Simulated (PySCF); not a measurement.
**Geometry relaxation, with input and output: C₂H₃F₂ (part 2 of 2)**

C₂H₃F₂, multiplicity 2, SMILES [CH2]C(F)F; HF/6-31G*, UHF (PySCF 2.14.0). The geometry comes from this level: PBE0-D4/def2-TZVP symmetrised.

Geometry of the input (Å):
```
C  -0.5191  1.3670  -0.1634
C  0.2977  0.1408  -0.1478
F  0.4488  -0.3205  1.1245
F  -0.2969  -0.8425  -0.8772
H  -1.1085  1.6019  -1.0380
H  -0.4271  2.0756  0.6471
H  1.3086  0.2770  -0.5592
```

### Output, continued
```
----------------------------------------------
cycle 6: E = -276.305534152  dE = -5.18962e-06  norm(grad) = 0.00109667
Step    5 : Displace = 5.142e-03/8.386e-03 (rms/max) Trust = 3.000e-01 (+) Grad = 4.145e-04/7.149e-04 (rms/max) E (change) = -276.3055341521 (-5.190e-06) Quality = 0.863
Hessian Eigenvalues: 4.13806e-03 2.31690e-02 5.00000e-02 ... 4.29492e-01 5.36683e-01 5.59362e-01

Geometry optimization cycle 7
Cartesian coordinates (Angstrom)
 Atom        New coordinates             dX        dY        dZ
   C  -0.539794   1.357531  -0.152581    0.000053  0.000046  0.000665
   C   0.301330   0.133876  -0.147228    0.000041  0.000253 -0.000326
   F   0.452828  -0.320437   1.110043    0.000396  0.000608  0.000170
   F  -0.288491  -0.838103  -0.866165   -0.000570  0.000204 -0.000535
   H  -1.089974   1.610603  -1.037458    0.001154 -0.000948 -0.000151
   H  -0.423403   2.075466   0.635429   -0.000819  0.000339  0.000489
   H   1.291235   0.280307  -0.556355   -0.000254 -0.000502 -0.000312
converged SCF energy = -276.305535552512  <S^2> = 0.76118814  2S+1 = 2.011157
--------------- UHF_Scanner gradients ---------------
         x                y                z
0 C    -0.0000292856     0.0000177803     0.0000233852
1 C    -0.0000738548    -0.0000894065     0.0000550330
2 F    -0.0000525533    -0.0000099754    -0.0001150445
3 F     0.0000330465     0.0000230144     0.0000695485
4 H    -0.0000204804    -0.0000248802    -0.0000241279
5 H     0.0000431607     0.0000367350     0.0000146888
6 H     0.0000999669     0.0000467324    -0.0000234831
----------------------------------------------
cycle 7: E = -276.305535553  dE = -1.40045e-06  norm(grad) = 0.00024193
Step    6 : Displace = 8.879e-04/1.502e-03 (rms/max) Trust = 3.000e-01 (=) Grad = 9.144e-05/1.284e-04 (rms/max) E (change) = -276.3055355525 (-1.400e-06) Quality = 1.138
Hessian Eigenvalues: 4.17559e-03 2.15699e-02 5.00000e-02 ... 4.15764e-01 5.18791e-01 5.50526e-01

Geometry optimization cycle 8
Cartesian coordinates (Angstrom)
 Atom        New coordinates             dX        dY        dZ
   C  -0.539364   1.357718  -0.152856    0.000430  0.000187 -0.000275
   C   0.301486   0.133961  -0.147338    0.000157  0.000084 -0.000111
   F   0.453103  -0.319959   1.110225    0.000275  0.000477  0.000182
   F  -0.288716  -0.838008  -0.866184   -0.000225  0.000095 -0.000018
   H  -1.089907   1.610787  -1.037453    0.000066  0.000183  0.000005
   H  -0.424142   2.075053   0.635794   -0.000740 -0.000413  0.000365
   H   1.291271   0.279694  -0.556503    0.000036 -0.000613 -0.000148
converged SCF energy = -276.305535732412  <S^2> = 0.76119198  2S+1 = 2.0111608
--------------- UHF_Scanner gradients ---------------
         x                y                z
0 C    -0.0000024607    -0.0000008854     0.0000105180
1 C     0.0000099533     0.0000247993    -0.0000256926
2 F    -0.0000035030    -0.0000097118     0.0000200160
3 F     0.0000028797    -0.0000089284    -0.0000284754
4 H    -0.0000183827    -0.0000159094     0.0000127122
5 H     0.0000211825     0.0000166846    -0.0000154365
6 H    -0.0000096691    -0.0000060489     0.0000263582
----------------------------------------------
cycle 8: E = -276.305535732  dE = -1.799e-07  norm(grad) = 7.37602e-05
```

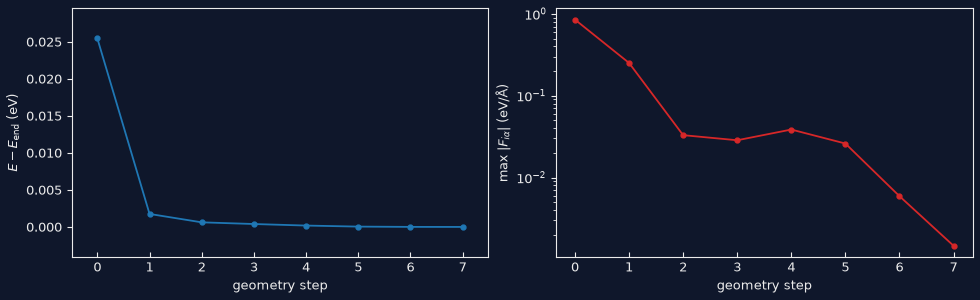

**Figure 1.** Progress of the relaxation, step by step (steps are counted from 0).

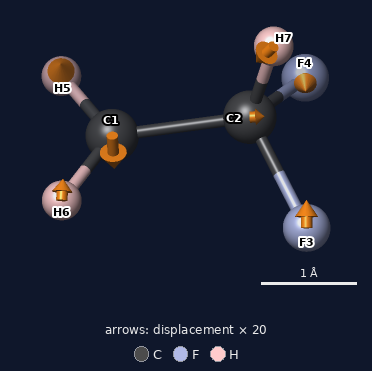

**Figure 2.** The starting structure with the displacements as orange arrows, magnified 20 times (ball-and-stick view, seen at a tilt). The two geometries are laid on each other by the best rigid fit. The largest move after the best rigid fit is that of C1, 0.025 Å. By element the largest moves are C 0.025 Å, H 0.021 Å, F 0.015 Å. Among the contacts that change: C2–H7 1.100 → 1.081 Å, C2–F3 1.362 → 1.346 Å, C1–C2 1.473 → 1.485 Å, C1–H5 1.081 → 1.072 Å. The energy falls by 0.025 eV in 7 geometry steps. Largest force component: 0.85 eV/Å at the start, 0.0015 eV/Å at the end. (Atoms are counted from 1 in the order of the input.)

```
Step    7 : Displace = 5.376e-04/9.212e-04 (rms/max) Trust = 3.000e-01 (=) Grad = 2.788e-05/3.707e-05 (rms/max) E (change) = -276.3055357324 (-1.799e-07) Quality = 1.213
Hessian Eigenvalues: 4.17559e-03 2.15699e-02 5.00000e-02 ... 4.15764e-01 5.18791e-01 5.50526e-01
Converged! =D

converged: True
C          -0.53936415        1.35771773       -0.15285574
C           0.30148633        0.13396053       -0.14733839
F           0.45310318       -0.31995949        1.11022533
F          -0.28871591       -0.83800795       -0.86618387
H          -1.08990716        1.61078651       -1.03745307
H          -0.42414227        2.07505297        0.63579371
H           1.29127099        0.27969370       -0.55650297

WARN: HOMO -0.121546742408711 >= LUMO -0.121546742408711

converged SCF energy = -276.305535732409  <S^2> = 0.76119209  2S+1 = 2.0111609
total energy: -276.30553573 hartree
frequencies (1/cm) [ 141.1  408.6  421.5  526.2  686.6 1017.2 1072.3 1279.3 1290.4 1533.
 1556.1 1598.7 3282.9 3348.9 3465. ]
temperature 298.1500 [K]
pressure 101325.00 [Pa]
Rotational constants [GHz] 9.93517 9.87070 5.40043
Symmetry number 1
Zero-point energy (ZPE) 0.04927 [Eh]   129362.094 [J/mol]
                           tot       elec      trans        rot        vib
Entropy [J/mol/K]       290.802      5.763    160.816    100.087     24.135
Cv [J/mol/K]             58.375      0.000     12.472     12.472     33.431
Cp [J/mol/K]             66.689      0.000     20.786     12.472     33.431
Internal energy [J/mol]                      3718.434   3718.434 133747.355
Internal energy [Eh]   -276.25176  -276.30554
Enthalpy [J/mol]                             6197.391   3718.434 133747.355
Enthalpy [Eh]          -276.25082
Gibbs free energy [J/mol]                  -41749.809 -26122.652 126551.413
Gibbs free energy [Eh] -276.28384
```

### Trajectory as extended XYZ (Å, eV, eV/Å), 8 frames, from step=0 to step=7
```
7
Properties=species:S:1:pos:R:3:forces:R:3 step=0 energy=-7518.63120
C    -0.5191    1.3670   -0.1634   -0.4197   0.4310   0.0389
C     0.2977    0.1408   -0.1478    0.7430  -0.8518  -0.0459
F     0.4488   -0.3205    1.1245   -0.1492   0.2550  -0.7066
F    -0.2969   -0.8425   -0.8772    0.2741   0.5519   0.4432
H    -1.1085    1.6019   -1.0380    0.2019  -0.0537   0.2724
H    -0.4271    2.0756    0.6471   -0.0198  -0.2062  -0.2694
H     1.3086    0.2770   -0.5592   -0.6303  -0.1262   0.2675
7
Properties=species:S:1:pos:R:3:forces:R:3 step=1 energy=-7518.65490
C    -0.5232    1.3668   -0.1619   -0.0368   0.0403   0.0088
C     0.3077    0.1405   -0.1514   -0.0547  -0.2516   0.0882
F     0.4455   -0.3162    1.1082    0.0288   0.0545   0.0120
F    -0.2907   -0.8310   -0.8660    0.0045   0.0333  -0.0515
H    -1.1051    1.6020   -1.0293   -0.0122   0.0209  -0.0462
H    -0.4310    2.0708    0.6397    0.0132   0.0428   0.0274
H     1.3006    0.2664   -0.5535    0.0571   0.0597  -0.0388
7
Properties=species:S:1:pos:R:3:forces:R:3 step=2 energy=-7518.65603
C    -0.5256    1.3657   -0.1599   -0.0298  -0.0329   0.0105
C     0.3051    0.1352   -0.1490   -0.0106   0.0052   0.0129
F     0.4488   -0.3164    1.1109   -0.0111  -0.0128  -0.0246
F    -0.2905   -0.8326   -0.8697    0.0063   0.0030   0.0290
H    -1.1019    1.6029   -1.0317    0.0029   0.0174  -0.0164
H    -0.4291    2.0734    0.6391    0.0124   0.0144   0.0030
H     1.2969    0.2710   -0.5539    0.0299   0.0058  -0.0145
7
Properties=species:S:1:pos:R:3:forces:R:3 step=3 energy=-7518.65626
C    -0.5283    1.3644   -0.1591   -0.0214  -0.0257   0.0187
C     0.3046    0.1346   -0.1485    0.0068   0.0285  -0.0123
F     0.4490   -0.3183    1.1104   -0.0012   0.0000  -0.0036
F    -0.2898   -0.8343   -0.8680    0.0003  -0.0044   0.0025
H    -1.1009    1.6055   -1.0330    0.0161   0.0036  -0.0006
H    -0.4278    2.0740    0.6384    0.0079   0.0029  -0.0089
H     1.2969    0.2732   -0.5545   -0.0085  -0.0050   0.0042
7
Properties=species:S:1:pos:R:3:forces:R:3 step=4 energy=-7518.65647
C    -0.5331    1.3619   -0.1556   -0.0137  -0.0280  -0.0031
C     0.3030    0.1342   -0.1479    0.0255   0.0386  -0.0094
F     0.4502   -0.3203    1.1094    0.0091  -0.0005   0.0245
F    -0.2894   -0.8358   -0.8667   -0.0083  -0.0058  -0.0181
H    -1.0957    1.6062   -1.0354    0.0096   0.0126   0.0111
H    -0.4259    2.0759    0.6375    0.0030  -0.0064  -0.0147
H     1.2946    0.2770   -0.5556   -0.0252  -0.0105   0.0097
7
Properties=species:S:1:pos:R:3:forces:R:3 step=5 energy=-7518.65661
C    -0.5398    1.3575   -0.1532    0.0027   0.0026   0.0133
C     0.3013    0.1336   -0.1469    0.0147   0.0214  -0.0260
F     0.4524   -0.3210    1.1099    0.0041   0.0047   0.0218
F    -0.2879   -0.8383   -0.8656   -0.0093  -0.0148  -0.0182
H    -1.0911    1.6116   -1.0373    0.0074  -0.0076   0.0026
H    -0.4226    2.0751    0.6349   -0.0043   0.0004  -0.0014
H     1.2915    0.2808   -0.5560   -0.0153  -0.0067   0.0080
7
Properties=species:S:1:pos:R:3:forces:R:3 step=6 energy=-7518.65665
C    -0.5398    1.3575   -0.1526    0.0015  -0.0009  -0.0012
C     0.3013    0.1339   -0.1472    0.0038   0.0046  -0.0028
F     0.4528   -0.3204    1.1100    0.0027   0.0005   0.0059
F    -0.2885   -0.8381   -0.8662   -0.0017  -0.0012  -0.0036
H    -1.0900    1.6106   -1.0375    0.0011   0.0013   0.0012
H    -0.4234    2.0755    0.6354   -0.0022  -0.0019  -0.0008
H     1.2912    0.2803   -0.5564   -0.0051  -0.0024   0.0012
7
Properties=species:S:1:pos:R:3:forces:R:3 step=7 energy=-7518.65665
C    -0.5394    1.3577   -0.1529    0.0001   0.0000  -0.0005
C     0.3015    0.1340   -0.1473   -0.0005  -0.0013   0.0013
F     0.4531   -0.3200    1.1102    0.0002   0.0005  -0.0010
F    -0.2887   -0.8380   -0.8662   -0.0001   0.0005   0.0015
H    -1.0899    1.6108   -1.0375    0.0009   0.0008  -0.0007
H    -0.4241    2.0751    0.6358   -0.0011  -0.0009   0.0008
H     1.2913    0.2797   -0.5565    0.0005   0.0003  -0.0014
```

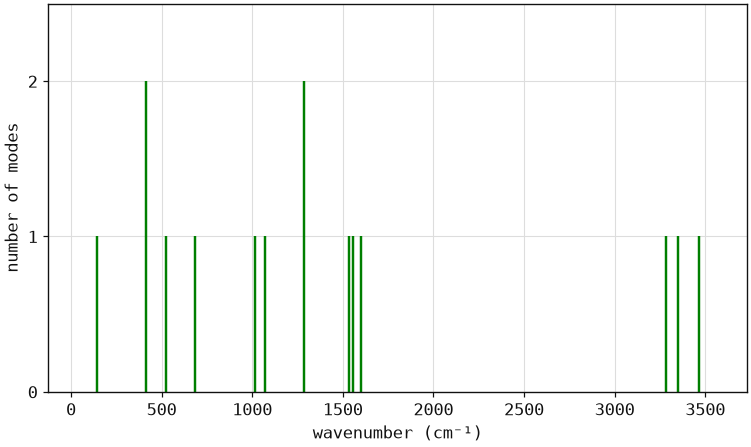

**Figure 3.** Harmonic vibrational wavenumbers from the force constants; neighbouring modes closer than 15 cm⁻¹ are counted in one stick. 15 modes from 141 to 3465 cm⁻¹, none imaginary.

Cost: the PySCF run behind this (7 atoms in its input) took 38 s (wall time) on one thread of Intel Xeon Platinum 8488C (Sapphire Rapids). The host was shared, so the time is rough.
